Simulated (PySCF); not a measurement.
C5H7N3 (SMILES C=Cc1n[nH]nc1C)

```xyz
15

C    -2.2580   -1.4306   -0.1719
C    -0.9597   -1.1626   -0.1130
C    -0.4225    0.1734   -0.0044
N    -1.1591    1.2830    0.0459
N    -0.2865    2.2565    0.1410
N     0.9774    1.8851    0.1588
C     0.9413    0.5648    0.0676
C     2.1600   -0.2796    0.0516
H    -2.6264   -2.4386   -0.2526
H    -2.9852   -0.6379   -0.1401
H    -0.2211   -1.9527   -0.1440
H    -0.5629    3.2246    0.1971
H     3.0387    0.3544    0.1267
H     2.1491   -0.9777    0.8879
H     2.2108   -0.8540   -0.8727
```

Geometry: GFN2-xTB.

Computed with PySCF 2.14.0, PBE0/pcSseg-1, SCF density, gas phase, non-relativistic.

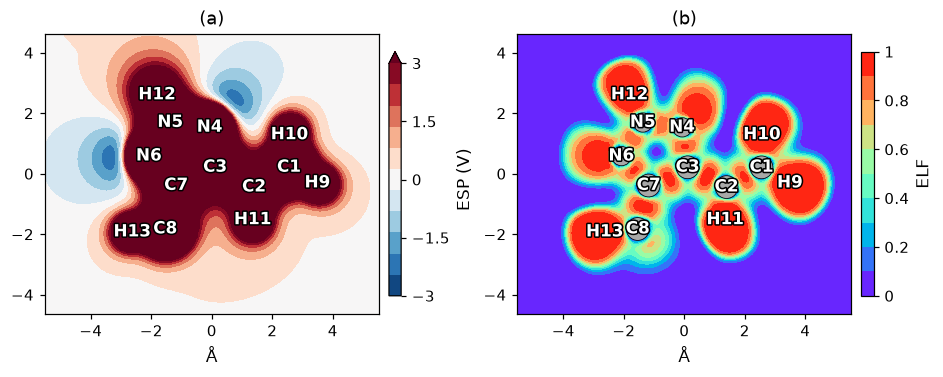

Figure 1. (a) molecular electrostatic potential; (b) electron localisation function on the plane of atoms C3, C7 and N6. Grey discs cover the atomic cores in the ELF map.

> Interpret the plot.

The section cuts through C, N and H sites. N–N (1.31 Å): the ELF peaks at about 0.90 between the atoms (a covalent bond). C–N (1.32 Å): the ELF peaks at about 0.90 between the atoms (localised, covalent bonding). C–C (1.33 Å): the ELF peaks at about 0.95 between the atoms; a multiple bond. N–H (1.01 Å): the ELF climbs to about 1 towards the hydrogen, as it does in any bond to H: an ordinary covalent bond to hydrogen. C–C (1.42 Å): the ELF peaks at about 0.95 between the atoms (a covalent bond). The ELF also peaks beside N6 and N4, away from the bonds: lone-pair regions. In this plane, outside the dense part of the molecule, the potential is most negative (−2.3 V) near N6.

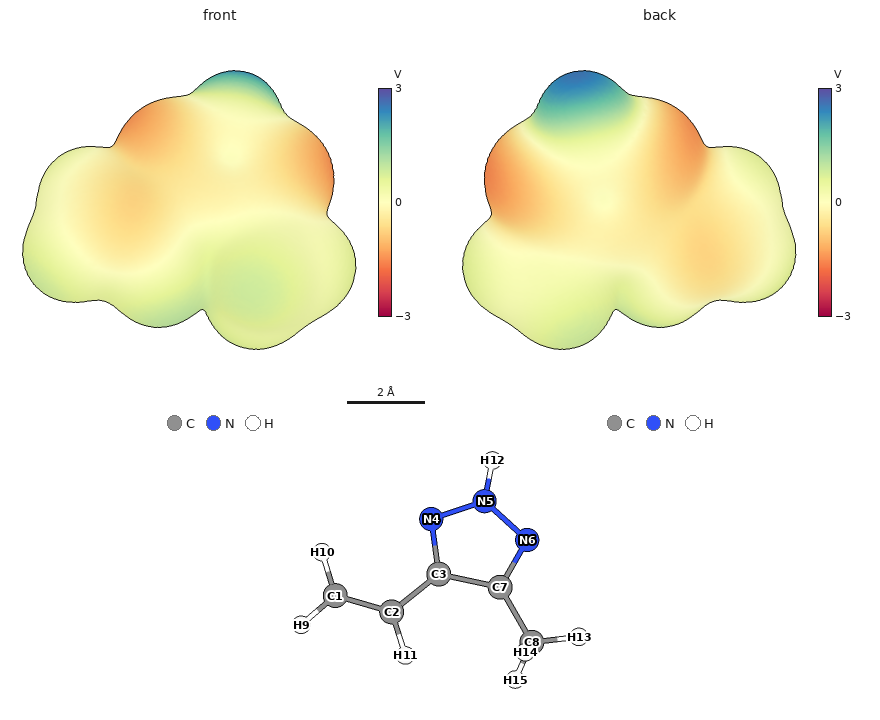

Figure 2. The molecular electrostatic potential painted on the density surface at 0.002 e/bohr³, seen from the front and from behind; the colour scale runs from red (negative) to blue (positive). The bare structure is drawn below in the same view.

> Which sites attract a positive test charge, and which a negative one?

A positive charge is drawn to the negative regions and a negative charge to the positive ones. The most negative region (about −1.5 V) lies over N6, the most positive (about +2.5 V) over H12. N6 is a likely acceptor of a hydrogen bond.

> How polar is the molecule by this calculation?

Its dipole moment is 0.45 D.

Cost: the PBE0/pcSseg-1 NMR shielding run behind this (15 atoms in its input) took 29 s on one thread of Arm Neoverse V1, with a peak memory of 0.76 GiB. The host was shared with other jobs, which can slow a run.
